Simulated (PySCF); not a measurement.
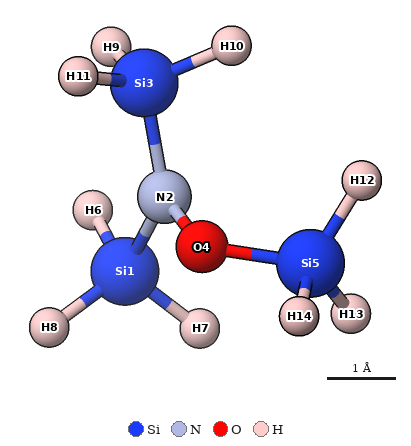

Fig. 1: The input geometry (ball-and-stick view, seen at a tilt; atoms are numbered from 1 in the order of the input). Bond lengths as drawn: H–Si 1.44 to 1.49 Å, N–O 1.46 Å, N–Si 1.72 to 1.75 Å and O–Si 1.63 Å.

# Geometry relaxation of Si$_{3}$NH$_{9}$O

- system: Si$_{3}$NH$_{9}$O
- method: PBE0-D3(BJ)/def2-SVP geometry optimisation, gas phase (PySCF 2.14.0)

## Input file
```
{"job": {"xc": "PBE0", "basis": "def2-SVP", "d3": "d3bj", "grid": 2, "kind": "geom", "shake": 0.01}, "charge": 0, "multiplicity": 1}
Si    -0.671549     1.447984     1.145439
N     -0.222325     0.426886    -0.165557
Si    -0.690997     0.288103    -1.841068
O      1.082998    -0.173931     0.093645
Si     1.270105    -1.694620     0.649741
H     -2.027721     1.928915     0.751429
H     -0.695249     0.648059     2.352511
H      0.271113     2.584646     1.294934
H     -2.003053     0.890778    -1.854149
H     -0.685641    -1.142069    -2.139569
H      0.276662     0.981405    -2.689831
H      0.766426    -2.706082    -0.251576
H      0.614478    -1.886709     1.955609
H      2.708276    -1.607970     0.712850
```

The first line tells a small driver script what to run in PySCF; the rest is the geometry in Å.

Machine: 1 CPU thread, shared host.

Launched with:
```bash
OMP_NUM_THREADS=1 python <driver script> task.json out
```

## What the program printed
```
step   0  E = -1002.94551891  max force = 0.048231
step   1  E = -1002.95837736  max force = 0.005034
step   2  E = -1002.95883389  max force = 0.002507
step   3  E = -1002.95907562  max force = 0.003312
step   4  E = -1002.95918067  max force = 0.002493
step   5  E = -1002.95934419  max force = 0.001522
step   6  E = -1002.95943944  max force = 0.001748
step   7  E = -1002.95950880  max force = 0.001588
step   8  E = -1002.95953345  max force = 0.001026
step   9  E = -1002.95953878  max force = 0.000360
optimisation converged
```

## Trajectory as extended XYZ (Å, eV, eV/Å), 10 frames, from step=0 to step=9
```
14
Properties=species:S:1:pos:R:3:forces:R:3 step=0 energy=-27291.53767
Si   -0.6715    1.4480    1.1454   -0.2289   0.6667  -0.4699
N    -0.2223    0.4269   -0.1656    0.9283  -1.1732   0.0517
Si   -0.6910    0.2881   -1.8411    0.6928  -0.0978   0.7785
O     1.0830   -0.1739    0.0936   -1.0493   2.4801  -1.0788
Si    1.2701   -1.6946    0.6497   -0.2088  -0.5466   0.7612
H    -2.0277    1.9289    0.7514   -0.0426   0.0911   0.1457
H    -0.6953    0.6481    2.3525   -0.0568  -0.3478   0.8274
H     0.2711    2.5846    1.2949    0.0648   0.1900   0.1529
H    -2.0030    0.8908   -1.8541   -0.8762   0.3457  -0.2479
H    -0.6856   -1.1421   -2.1396   -0.1235  -0.5629  -0.3745
H     0.2767    0.9814   -2.6898    0.2684   0.2759  -0.5430
H     0.7664   -2.7061   -0.2516   -0.2618  -0.7069  -0.6373
H     0.6145   -1.8867    1.9556   -0.0988  -0.1066   0.3990
H     2.7083   -1.6080    0.7128    0.9926  -0.5078   0.2349
14
Properties=species:S:1:pos:R:3:forces:R:3 step=1 energy=-27291.88757
Si   -0.7062    1.4361    1.1553   -0.0424   0.1271   0.1427
N    -0.2070    0.3686   -0.1403   -0.0068  -0.1417  -0.0227
Si   -0.6988    0.2546   -1.8209    0.0099  -0.0367  -0.1005
O     1.1452   -0.0539    0.0439    0.2589  -0.1679   0.0551
Si    1.3436   -1.6374    0.6431   -0.1383   0.2221  -0.0330
H    -2.0845    1.8895    0.8128   -0.0133  -0.0190  -0.0175
H    -0.7104    0.6859    2.4454   -0.0008  -0.0174   0.0088
H     0.1952    2.6182    1.3254   -0.0035  -0.0341  -0.0751
H    -2.0722    0.8245   -1.8828   -0.0587   0.0087   0.0218
H    -0.7081   -1.1784   -2.2454    0.0049   0.0249   0.0131
H     0.2052    0.9993   -2.7500    0.0136   0.0221   0.0612
H     0.8109   -2.6378   -0.3218   -0.0583  -0.0284  -0.0261
H     0.6667   -1.7918    1.9637   -0.0212   0.0059  -0.0233
H     2.8131   -1.7924    0.7860    0.0560   0.0344  -0.0046
14
Properties=species:S:1:pos:R:3:forces:R:3 step=2 energy=-27291.89999
Si   -0.7027    1.4243    1.1479    0.0083   0.0591   0.0793
N    -0.1843    0.3508   -0.1391   -0.0669  -0.1289   0.0397
Si   -0.6950    0.2611   -1.8159    0.0321  -0.0062  -0.0691
O     1.1744   -0.0608    0.0369    0.1138  -0.0011  -0.0094
Si    1.3369   -1.6372    0.6485   -0.0764   0.0801  -0.0335
H    -2.0907    1.8428    0.7973    0.0035  -0.0171   0.0006
H    -0.6878    0.6931    2.4497    0.0006   0.0056  -0.0058
H     0.1816    2.6214    1.2790   -0.0017   0.0076  -0.0212
H    -2.0809    0.8106   -1.8457   -0.0007  -0.0129   0.0108
H    -0.6838   -1.1605   -2.2721    0.0022   0.0063  -0.0033
H     0.1942    1.0479   -2.7227   -0.0019   0.0160   0.0076
H     0.7695   -2.6331   -0.3058   -0.0148  -0.0016   0.0064
H     0.6546   -1.7589    1.9690   -0.0050  -0.0053  -0.0033
H     2.8068   -1.8165    0.7875    0.0069  -0.0015   0.0011
14
Properties=species:S:1:pos:R:3:forces:R:3 step=3 energy=-27291.90657
Si   -0.6917    1.4131    1.1520    0.0341   0.0175  -0.0448
N    -0.1631    0.3393   -0.1371   -0.1703  -0.0693   0.0552
Si   -0.6789    0.2575   -1.8154    0.0235   0.0548  -0.0008
O     1.2036   -0.0525    0.0263    0.0903   0.0932  -0.0355
Si    1.3137   -1.6243    0.6462   -0.0069  -0.0913   0.0111
H    -2.0958    1.7826    0.8129   -0.0042  -0.0014   0.0114
H    -0.6378    0.7007    2.4627    0.0122   0.0072  -0.0129
H     0.1623    2.6352    1.2400   -0.0065   0.0160   0.0129
H    -2.0830    0.7615   -1.8232    0.0123  -0.0129  -0.0093
H    -0.6249   -1.1530   -2.2989    0.0117  -0.0030   0.0011
H     0.1829    1.0952   -2.7028   -0.0126   0.0036  -0.0152
H     0.6986   -2.6046   -0.2967    0.0185   0.0128   0.0122
H     0.6285   -1.7120    1.9677    0.0128  -0.0029   0.0083
H     2.7786   -1.8539    0.7807   -0.0147  -0.0243   0.0063
14
Properties=species:S:1:pos:R:3:forces:R:3 step=4 energy=-27291.90943
Si   -0.6908    1.4149    1.1482    0.0614   0.0059  -0.0430
N    -0.1578    0.3285   -0.1302   -0.1282  -0.0563   0.0438
Si   -0.6722    0.2606   -1.8108    0.0453   0.0366  -0.0012
O     1.2164   -0.0529    0.0280   -0.0023   0.1024  -0.0340
Si    1.3073   -1.6275    0.6455   -0.0061  -0.0988   0.0253
H    -2.1034    1.7582    0.8169   -0.0006  -0.0008   0.0060
H    -0.6149    0.7214    2.4670    0.0132   0.0019  -0.0017
H     0.1454    2.6510    1.2109   -0.0108   0.0148   0.0132
H    -2.0852    0.7378   -1.8132    0.0077  -0.0063  -0.0062
H    -0.5920   -1.1425   -2.3110    0.0126  -0.0041   0.0005
H     0.1735    1.1257   -2.6874   -0.0139   0.0042  -0.0149
H     0.6712   -2.5957   -0.2948    0.0182   0.0079   0.0006
H     0.6273   -1.7079    1.9701    0.0138   0.0042   0.0095
H     2.7680   -1.8865    0.7750   -0.0103  -0.0116   0.0022
14
Properties=species:S:1:pos:R:3:forces:R:3 step=5 energy=-27291.91388
Si   -0.6856    1.4166    1.1443    0.0528   0.0012  -0.0236
N    -0.1622    0.3066   -0.1195   -0.0522  -0.0100   0.0050
Si   -0.6581    0.2664   -1.8088    0.0436   0.0096  -0.0013
O     1.2245   -0.0533    0.0288   -0.0782   0.0202  -0.0011
Si    1.2880   -1.6328    0.6474    0.0174  -0.0548   0.0259
H    -2.1150    1.7158    0.8442   -0.0013   0.0027   0.0003
H    -0.5553    0.7550    2.4740    0.0128  -0.0032   0.0066
H     0.1168    2.6770    1.1579   -0.0088   0.0056   0.0009
H    -2.0887    0.6857   -1.8158   -0.0042   0.0029  -0.0009
H    -0.5149   -1.1205   -2.3381    0.0122  -0.0026   0.0033
H     0.1566    1.1861   -2.6591   -0.0082   0.0065  -0.0018
H     0.6164   -2.5831   -0.2842    0.0071   0.0013  -0.0113
H     0.6289   -1.6962    1.9834    0.0058   0.0109   0.0011
H     2.7413   -1.9383    0.7600    0.0013   0.0097  -0.0030
14
Properties=species:S:1:pos:R:3:forces:R:3 step=6 energy=-27291.91647
Si   -0.6839    1.4214    1.1401    0.0331   0.0046   0.0089
N    -0.1782    0.2893   -0.1111    0.0046   0.0089  -0.0162
Si   -0.6526    0.2713   -1.8076    0.0315  -0.0095  -0.0097
O     1.2144   -0.0600    0.0335   -0.0899  -0.0509   0.0230
Si    1.2778   -1.6435    0.6505    0.0297   0.0192   0.0061
H    -2.1223    1.7033    0.8664   -0.0004   0.0014  -0.0014
H    -0.5159    0.7831    2.4767    0.0071  -0.0042   0.0068
H     0.1038    2.6913    1.1165   -0.0046  -0.0004  -0.0090
H    -2.0924    0.6573   -1.8279   -0.0085   0.0031   0.0021
H    -0.4667   -1.1038   -2.3538    0.0063   0.0010   0.0019
H     0.1476    1.2247   -2.6346   -0.0026   0.0069   0.0057
H     0.5994   -2.5887   -0.2804   -0.0051  -0.0045  -0.0099
H     0.6315   -1.7044    1.9926   -0.0064   0.0068  -0.0033
H     2.7303   -1.9566    0.7534    0.0053   0.0174  -0.0050
14
Properties=species:S:1:pos:R:3:forces:R:3 step=7 energy=-27291.91836
Si   -0.6817    1.4251    1.1373    0.0069   0.0105   0.0221
N    -0.2005    0.2750   -0.1069    0.0271   0.0095  -0.0214
Si   -0.6522    0.2754   -1.8100    0.0110  -0.0099  -0.0076
O     1.1937   -0.0706    0.0371   -0.0467  -0.0817   0.0311
Si    1.2711   -1.6540    0.6559    0.0267   0.0683  -0.0144
H    -2.1257    1.7049    0.8902   -0.0004  -0.0005   0.0004
H    -0.4825    0.8020    2.4769    0.0000  -0.0022   0.0015
H     0.1027    2.6962    1.0815   -0.0004  -0.0034  -0.0112
H    -2.0976    0.6402   -1.8466   -0.0061  -0.0004   0.0023
H    -0.4340   -1.0901   -2.3678   -0.0001   0.0023   0.0005
H     0.1424    1.2532   -2.6137    0.0012   0.0043   0.0067
H     0.6016   -2.6049   -0.2756   -0.0107  -0.0071  -0.0019
H     0.6284   -1.7158    1.9995   -0.0120  -0.0028  -0.0049
H     2.7270   -1.9515    0.7564    0.0036   0.0131  -0.0034
14
Properties=species:S:1:pos:R:3:forces:R:3 step=8 energy=-27291.91903
Si   -0.6806    1.4277    1.1362   -0.0024   0.0094   0.0119
N    -0.2125    0.2699   -0.1060    0.0152   0.0006  -0.0107
Si   -0.6545    0.2760   -1.8115   -0.0006  -0.0002  -0.0025
O     1.1802   -0.0777    0.0398   -0.0064  -0.0519   0.0190
Si    1.2706   -1.6589    0.6588    0.0114   0.0528  -0.0152
H    -2.1255    1.7129    0.9002   -0.0005  -0.0014   0.0013
H    -0.4715    0.8093    2.4767   -0.0019  -0.0010  -0.0014
H     0.1082    2.6953    1.0658    0.0005  -0.0018  -0.0057
H    -2.1009    0.6372   -1.8556   -0.0018  -0.0023   0.0010
H    -0.4279   -1.0866   -2.3725   -0.0015   0.0014  -0.0003
H     0.1419    1.2606   -2.6052    0.0010   0.0011   0.0024
H     0.6150   -2.6174   -0.2756   -0.0060  -0.0051   0.0032
H     0.6206   -1.7269    1.9987   -0.0078  -0.0056  -0.0023
H     2.7298   -1.9365    0.7648    0.0007   0.0040  -0.0008
14
Properties=species:S:1:pos:R:3:forces:R:3 step=9 energy=-27291.91917
Si   -0.6797    1.4282    1.1348   -0.0021   0.0048   0.0035
N    -0.2152    0.2676   -0.1066    0.0035  -0.0005  -0.0031
Si   -0.6560    0.2767   -1.8123   -0.0018   0.0015  -0.0007
O     1.1765   -0.0814    0.0402    0.0039  -0.0163   0.0061
Si    1.2712   -1.6600    0.6610    0.0016   0.0185  -0.0066
H    -2.1248    1.7149    0.9019   -0.0004  -0.0008   0.0008
H    -0.4684    0.8116    2.4757   -0.0009   0.0000  -0.0011
H     0.1110    2.6942    1.0586    0.0000  -0.0002  -0.0012
H    -2.1028    0.6371   -1.8563    0.0002  -0.0014   0.0005
H    -0.4286   -1.0845   -2.3762   -0.0004  -0.0002  -0.0002
H     0.1405    1.2639   -2.6027    0.0000  -0.0002  -0.0002
H     0.6224   -2.6236   -0.2735   -0.0011  -0.0019   0.0020
H     0.6152   -1.7306    1.9979   -0.0024  -0.0029  -0.0004
H     2.7316   -1.9292    0.7719   -0.0001  -0.0003   0.0005
```

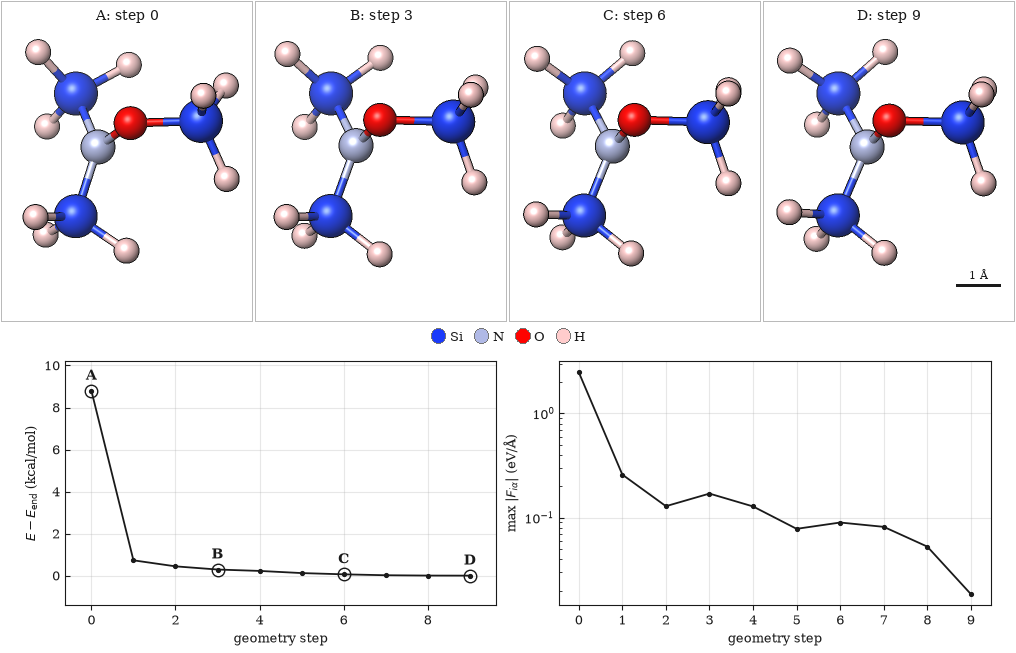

Fig. 2: Frames of the relaxation (ball-and-stick view, seen at a tilt) above the curves, on which the letters mark them (steps are counted from 0).

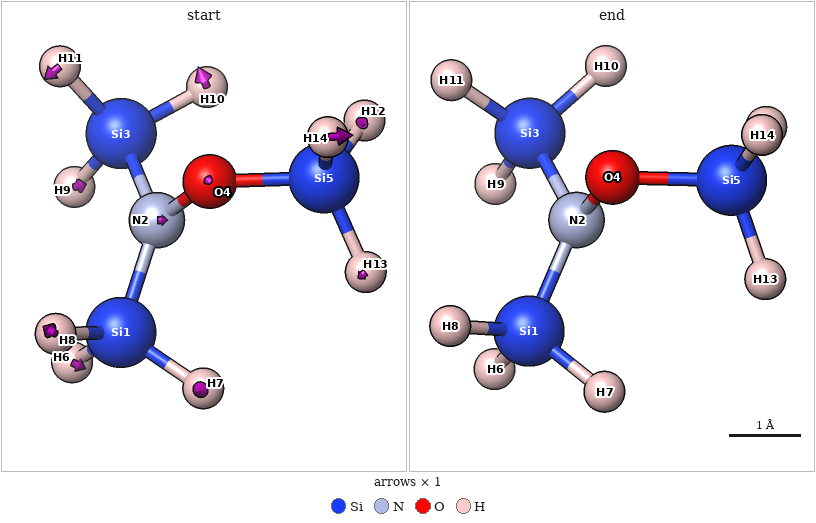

Fig. 3: Before (left) and after (right) the relaxation, at one scale (ball-and-stick view, seen at a tilt). The pink arrows give the displacements, at true length. H14 moves most after the best rigid fit: 0.38 Å. By element the largest moves are H 0.38 Å, N 0.17 Å, O 0.12 Å, Si 0.06 Å. Distances before and after: O4–Si5 1.630 → 1.699 Å, Si3–H9 1.444 → 1.492 Å, Si1–H7 1.448 → 1.491 Å, Si1–N2 1.721 → 1.762 Å. Among the angles that change: N2–O4–Si5 123.2° → 108.4°, O4–Si5–H14 94.2° → 104.5°, Si1–N2–Si3 135.1° → 127.8°. The energy falls by 8.80 kcal/mol in 9 geometry steps. Largest force component: 2.5 eV/Å at the start, 0.018 eV/Å at the end. (Atoms are counted from 1 in the order of the input.)

## Summary

| quantity | value |
| --- | --- |
| outcome | converged |
| total energy | −1002.959539 hartree |
| dipole moment | 0.76 D |
| point group | Cs |
| wall time | 1.7 min |
| peak memory | 0.69 GiB |

Hardware: one thread of Arm Neoverse V1. The machine was shared with other jobs.
